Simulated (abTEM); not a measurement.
# YRh₃B seen along [110] in a scanning transmission electron microscope

YRh₃B in the cubic space group Pm3̄m; a = 4.210 Å. Multislice simulation (abTEM) with 200 keV electrons focused to a probe of 21 mrad half-angle, through 24 Å of crystal along [110], averaged over 2 snapshots of vibrating atoms. The potential is that of free atoms plus the change by bonding from a PBE density from GPAW (a 550 eV cutoff and 6 × 6 × 6 k-points). The annular bright-field detector collects from 10 to 21 mrad. Columns that are equal by symmetry are averaged.

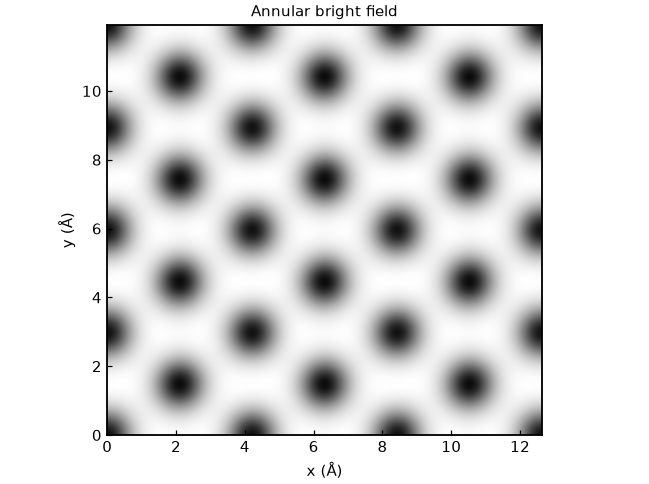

In the annular bright field atoms are dark: the Rh column lies about 38 % under the open gap and Rh/Y about 37 %. B hardly shows in this way. In the length of one repeat the Rh column holds two atoms and the B column one.

Whether YRh₃B takes this structure at room conditions isn't tested here.

Measured cost: 7.4 s on 1 thread of Intel Xeon Platinum 8488C (Sapphire Rapids), shared host (abTEM, STEM image, YBRh3).
